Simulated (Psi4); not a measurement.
# Run report: Si4H10 (charge +1), single-point calculation (part 1 of 2)

System: Si4H10, charge +1, multiplicity 2.
Method: CCSD/6-31G*, UHF (Psi4 1.11).

The geometry is that of the parent species in another charge or spin state. The geometry comes from this level: PBE0-D4/def2-TZVP.

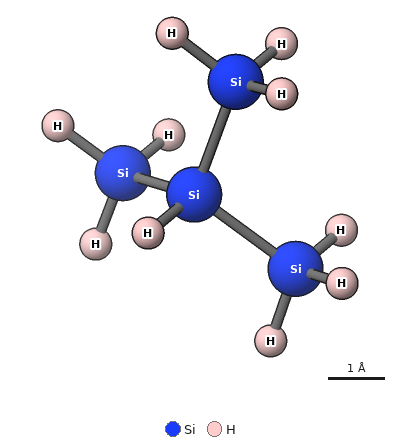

*The structure (ball-and-stick view, seen at a tilt).*

**Key numbers**

- outcome: converged
- total energy: −1161.510415 hartree
- SCF energy: −1161.122544 hartree
- MP2 energy: −1161.428966 hartree
- CCSD energy: −1161.510415 hartree
- correlation energy: −0.387872 hartree
- basis functions: 92
- T1 diagnostic: 0.033
- ⟨S²⟩: 0.767
- hardware: 1 thread of AMD EPYC (Zen 5), 32 GiB of memory available, shared host
- wall time: 40 s
- peak memory: 0.59 GiB

**The input (run.py)**
```python
import psi4

psi4.set_memory(2200000000)
psi4.set_num_threads(1)
psi4.core.set_output_file('psi4.out', False)

with open('h10si4.xyz') as f:
    atoms = ''.join(f.readlines()[2:])
m = psi4.geometry('1 2\n' + atoms + 'symmetry c1')

psi4.set_options({
    'reference': 'uhf',
    'puream': True,
    'e_convergence': 1e-09,
    'd_convergence': 1e-08,
    'scf_type': 'pk',
    'num_frozen_docc': 20,
    'maxiter': 100,
})

result = psi4.energy("ccsd/6-31G*")
print(f'total energy {result:.8f} hartree = {result * 27.211386:.5f} eV')
```

**File h10si4.xyz**
```
14
H10Si4
Si    -1.586600     0.449770    -1.468220
Si    -0.437700    -0.033320     0.509060
Si     1.124000     1.651140     0.941090
Si     0.660040    -2.085920     0.297480
H     -2.588800    -0.607930    -1.768740
H     -2.287510     1.758070    -1.365710
H     -0.615640     0.517850    -2.593590
H     -1.409520    -0.107160     1.639330
H      2.091010     1.722300    -0.187470
H      1.875310     1.366450     2.193260
H      0.452630     2.971990     1.075490
H      1.404530    -2.417500     1.542160
H      1.628750    -2.008150    -0.829180
H     -0.310500    -3.177580     0.015050
```

Launched with:
```bash
python run.py
```

**Output**
```
=> Loading Basis Set <=

    Name: 6-31G*
    Role: ORBITAL
    Keyword: BASIS

         ---------------------------------------------------------
                                   SCF
                              UHF Reference
                        1 Threads,   2098 MiB Core
         ---------------------------------------------------------

  ==> Geometry <==

    Molecular point group: c1
    Full point group: C1

    Geometry (in Angstrom), charge = 1, multiplicity = 2:

       Center              X                  Y                   Z               Mass
    ------------   -----------------  -----------------  -----------------  -----------------
         SI          -1.533482440283     0.453822380837    -1.529993067554    27.976926534650
         SI          -0.384582440283    -0.029267619163     0.447286932446    27.976926534650
         SI           1.177117559717     1.655192380837     0.879316932446    27.976926534650
         SI           0.713157559717    -2.081867619163     0.235706932446    27.976926534650
         H           -2.535682440283    -0.603877619163    -1.830513067554     1.007825032230
         H           -2.234392440283     1.762122380837    -1.427483067554     1.007825032230
         H           -0.562522440283     0.521902380837    -2.655363067554     1.007825032230
         H           -1.356402440283    -0.103107619163     1.577556932446     1.007825032230
         H            2.144127559717     1.726352380837    -0.249243067554     1.007825032230
         H            1.928427559717     1.370502380837     2.131486932446     1.007825032230
         H            0.505747559717     2.976042380837     1.013716932446     1.007825032230
         H            1.457647559717    -2.413447619163     1.480386932446     1.007825032230
         H            1.681867559717    -2.004097619163    -0.890953067554     1.007825032230
         H           -0.257382440283    -3.173527619163    -0.046723067554     1.007825032230

  Running in c1 symmetry.

  Rotational constants: A =      0.06296  B =      0.06295  C =      0.03484 [cm^-1]
  Rotational constants: A =   1887.35063  B =   1887.27211  C =   1044.61722 [MHz]
  Nuclear repulsion =  328.836297667382325

  Charge       = 1
  Multiplicity = 2
  Electrons    = 65
  Nalpha       = 33
  Nbeta        = 32

  ==> Algorithm <==

  SCF Algorithm Type is PK.
  DIIS enabled.
  MOM disabled.
  Fractional occupation disabled.
  Guess Type is SAD.
  Energy threshold   = 1.00e-09
  Density threshold  = 1.00e-08
  Integral threshold = 1.00e-12

  ==> Primary Basis <==

  Basis Set: 6-31G*
    Blend: 6-31G*
    Number of shells: 52
    Number of basis functions: 92
    Number of Cartesian functions: 96
    Spherical Harmonics?: true
    Max angular momentum: 2

  ==> Integral Setup <==

  Using in-core PK algorithm.
   Calculation information:
      Number of atoms:                  14
      Number of AO shells:              52
      Number of primitives:            148
      Number of atomic orbitals:        96
      Number of basis functions:        92

      Integral cutoff                 1.00e-12
      Number of threads:                 1

  Performing in-core PK
  Using 18305562 doubles for integral storage.
  We computed 768521 shell quartets total.
  Whereas there are 950131 unique shell quartets.

  ==> DiskJK: Disk-Based J/K Matrices <==

    J tasked:                  Yes
    K tasked:                  Yes
    wK tasked:                  No
    Memory [MiB]:             1573
    Schwarz Cutoff:          1E-12

  Minimum eigenvalue in the overlap matrix is 4.5883137122E-03.
  Reciprocal condition number of the overlap matrix is 9.6757306947E-04.
    Using symmetric orthogonalization.

  ==> Pre-Iterations <==

  SCF Guess: Superposition of Atomic Densities via on-the-fly atomic UHF (no occupation information).

   -------------------------
    Irrep   Nso     Nmo
   -------------------------
     A         92      92
   -------------------------
    Total      92      92
   -------------------------

  ==> Iterations <==

                        Total Energy        Delta E     RMS |[F,P]|

   @UHF iter SAD: -1160.42870295506259   -1.16043e+03   0.00000e+00
   @UHF iter   1: -1161.03057453507199   -6.01872e-01   2.45226e-03 DIIS/ADIIS
   @UHF iter   2: -1161.10683142905623   -7.62569e-02   8.07692e-04 DIIS/ADIIS
   @UHF iter   3: -1161.11970796627588   -1.28765e-02   3.16619e-04 DIIS/ADIIS
   @UHF iter   4: -1161.12166036643180   -1.95240e-03   1.30771e-04 DIIS/ADIIS
   @UHF iter   5: -1161.12224874668209   -5.88380e-04   6.47166e-05 DIIS
   @UHF iter   6: -1161.12242996669534   -1.81220e-04   3.42992e-05 DIIS
   @UHF iter   7: -1161.12248925956919   -5.92929e-05   2.06295e-05 DIIS
   @UHF iter   8: -1161.12251880061172   -2.95410e-05   9.46953e-06 DIIS
   @UHF iter   9: -1161.12252516872354   -6.36811e-06   5.67699e-06 DIIS
   @UHF iter  10: -1161.12252755510690   -2.38638e-06   3.64318e-06 DIIS
   @UHF iter  11: -1161.12252875899708   -1.20389e-06   2.97634e-06 DIIS
   @UHF iter  12: -1161.12252955560007   -7.96603e-07   2.81488e-06 DIIS
   @UHF iter  13: -1161.12253060491344   -1.04931e-06   2.71357e-06 DIIS
   @UHF iter  14: -1161.12253382080303   -3.21589e-06   2.41381e-06 DIIS
   @UHF iter  15: -1161.12254045880854   -6.63801e-06   1.73752e-06 DIIS
   @UHF iter  16: -1161.12254226658388   -1.80778e-06   1.16784e-06 DIIS
   @UHF iter  17: -1161.12254367341029   -1.40683e-06   1.12113e-06 DIIS
   @UHF iter  18: -1161.12254371007225   -3.66620e-08   2.66318e-07 DIIS
   @UHF iter  19: -1161.12254373346650   -2.33943e-08   1.60904e-07 DIIS
   @UHF iter  20: -1161.12254373425185   -7.85349e-10   8.92530e-08 DIIS
   @UHF iter  21: -1161.12254373454971   -2.97860e-10   4.50503e-08 DIIS
   @UHF iter  22: -1161.12254373462952   -7.98082e-11   1.05279e-08 DIIS
   @UHF iter  23: -1161.12254373463361   -4.09273e-12   7.69689e-09 DIIS
  Energy and wave function converged.

  ==> Post-Iterations <==

   @Spin Contamination Metric:   1.739257280E-02
   @S^2 Expected:                7.500000000E-01
   @S^2 Observed:                7.673925728E-01
   @S   Expected:                5.000000000E-01
   @S   Observed:                5.000000000E-01

    Orbital Energies [Eh]
    ---------------------

    Alpha Occupied:

       1A    -68.989656     2A    -68.968645     3A    -68.928049
       4A    -68.928011     5A     -6.356526     6A     -6.340389
       7A     -6.294743     8A     -6.294706     9A     -4.467584
      10A     -4.458779    11A     -4.458658    12A     -4.451969
      13A     -4.442268    14A     -4.441776    15A     -4.401045
      16A     -4.401005    17A     -4.399135    18A     -4.399099
      19A     -4.399065    20A     -4.399030    21A     -1.012029
      22A     -0.920645    23A     -0.885541    24A     -0.823270
      25A     -0.701209    26A     -0.695236    27A     -0.676339
      28A     -0.656088    29A     -0.646539    30A     -0.639178
      31A     -0.638520    32A     -0.615329    33A     -0.577510

    Alpha Virtual:

      34A     -0.072270    35A     -0.070800    36A     -0.058633
      37A     -0.046250    38A     -0.029461    39A     -0.028085
      40A      0.025474    41A      0.046375    42A      0.067149
      43A      0.092249    44A      0.097610    45A      0.102962
      46A      0.109381    47A      0.142993    48A      0.155834
      49A      0.172758    50A      0.197820    51A      0.213639
      52A      0.221992    53A      0.242037    54A      0.249634
      55A      0.251644    56A      0.263286    57A      0.277272
      58A      0.293615    59A      0.300558    60A      0.425107
      61A      0.444586    62A      0.465801    63A      0.477913
      64A      0.485528    65A      0.588886    66A      0.592045
      67A      0.617859    68A      0.649773    69A      0.672647
      70A      0.673997    71A      0.695906    72A      0.697073
      73A      0.727788    74A      0.736836    75A      0.740390
      76A      0.744526    77A      0.758601    78A      0.798088
      79A      0.807424    80A      0.812084    81A      0.942192
      82A      0.969779    83A      1.140586    84A      1.200132
      85A      1.226629    86A      1.240135    87A      1.259043
      88A      1.268855    89A      1.292533    90A      1.296687
      91A      1.312519    92A      1.316697

    Beta Occupied:

       1A    -68.986866     2A    -68.966182     3A    -68.927573
       4A    -68.927536     5A     -6.352688     6A     -6.337506
       7A     -6.294088     8A     -6.294054     9A     -4.457401
      10A     -4.457306    11A     -4.453176    12A     -4.441354
      13A     -4.441248    14A     -4.436291    15A     -4.399163
      16A     -4.399129    17A     -4.398767    18A     -4.398732
      19A     -4.398364    20A     -4.398332    21A     -0.956939
      22A     -0.889666    23A     -0.878275    24A     -0.801276
      25A     -0.686635    26A     -0.681304    27A     -0.654873
      28A     -0.646636    29A     -0.639029    30A     -0.636291
      31A     -0.617786    32A     -0.559999

    Beta Virtual:

      33A     -0.297924    34A     -0.052131    35A     -0.049100
      36A     -0.041158    37A     -0.032930    38A     -0.025989
      39A     -0.017862    40A      0.041974    41A      0.047893
      42A      0.072699    43A      0.100391    44A      0.103489
      45A      0.107757    46A      0.112599    47A      0.148474
      48A      0.170328    49A      0.178068    50A      0.202739
      51A      0.216311    52A      0.228171    53A      0.245452
      54A      0.251470    55A      0.254265    56A      0.264422
      57A      0.302190    58A      0.307597    59A      0.312347
      60A      0.441677    61A      0.449582    62A      0.470169
      63A      0.500817    64A      0.502621    65A      0.603605
      66A      0.613197    67A      0.626095    68A      0.667778
      69A      0.678841    70A      0.680953    71A      0.698489
      72A      0.701053    73A      0.730525    74A      0.741418
      75A      0.742604    76A      0.746022    77A      0.759336
      78A      0.807695    79A      0.818809    80A      0.826129
      81A      0.959481    82A      0.976644    83A      1.146417
      84A      1.216837    85A      1.232528    86A      1.247405
      87A      1.266145    88A      1.270844    89A      1.297137
      90A      1.297646    91A      1.316181    92A      1.318483

    Final Occupation by Irrep:
              A
    DOCC [    32 ]
    SOCC [     1 ]
    NA   [    33 ]
    NB   [    32 ]

  @UHF Final Energy: -1161.12254373463361

   => Energetics <=

    Nuclear Repulsion Energy =            328.8362976673823255
    One-Electron Energy =               -2253.3956518752620468
    Two-Electron Energy =                 763.4368104732462825
    Total Energy =                      -1161.1225437346333820

  UHF NO Occupations:
  HONO-2 :   31  A 1.9984026
  HONO-1 :   32  A 1.9944423
  HONO-0 :   33  A 1.0000000
  LUNO+0 :   34  A 0.0055577
  LUNO+1 :   35  A 0.0015974
  LUNO+2 :   36  A 0.0008702
  LUNO+3 :   37  A 0.0002965

Computation Completed

Properties will be evaluated at   0.000000,   0.000000,   0.000000 [a0]

Properties computed using the SCF density matrix

 Multipole Moments:

 ------------------------------------------------------------------------------------
     Multipole            Electronic (a.u.)      Nuclear  (a.u.)        Total (a.u.)
 ------------------------------------------------------------------------------------

 L = 1.  Multiply by 2.5417464519 to convert [e a0] to [Debye]
 Dipole X            :         -1.4744854            0.7225915           -0.7518939
 Dipole Y            :          0.1059306            0.0551368            0.1610674
 Dipole Z            :          0.4442895           -0.8403281           -0.3960385
 Magnitude           :                                                    0.8649472

 ------------------------------------------------------------------------------------
```
